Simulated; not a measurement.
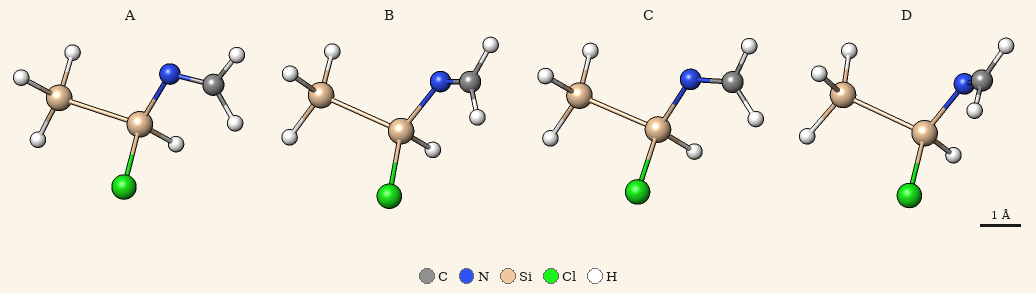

4 geometries from one relaxation of CH6ClNSi2 (coarse preliminary run), in shuffled order. Style: ball-and-stick. Shown at a tilt.

The start comes from a force field.

Theory: RKS PBE-D4/def2-SVP. Settings: force threshold 0.03 eV/Å; at most 200 steps.

**Order the frames from highest to lowest energy.**

A, C, B, D. They are steps 0, 6, 10, 16, at +0.644 eV, +0.216 eV, +0.074 eV relative to the last. An H atom moves most after the best rigid fit: 1.43 Å. Largest moves by element: H 1.43 Å, N 0.79 Å, Si 0.49 Å, Cl 0.42 Å, C 0.28 Å. Among the contacts that change: H–Si 1.420 → 1.504 Å, C–N 1.221 → 1.274 Å, H–Si 1.454 → 1.505 Å, Cl–Si 2.063 → 2.111 Å. Bond angles that change, for instance: C–N–Si 114.9° → 128.1°, N–Si–Si 113.2° → 107.6°, H–C–H 110.6° → 115.8°. Among other motions, groups turn about N–Si by about 70°. After 15 accepted moves (16 points after the start) the energy has fallen by 0.644 eV. Largest force component: 4.3 eV/Å at the start, 0.025 eV/Å at the end. The line search rejected the trial step at point 3 of the run, counted from 0.

The run behind this (11 atoms in its input) took 23 s on 4 threads of Arm Neoverse V1. Launch command: `dft run in.yaml --threads 4 --pin off --events-out ev --progress --plain --max-ram 10444MiB`. The host was shared with other jobs. The program was a development build.
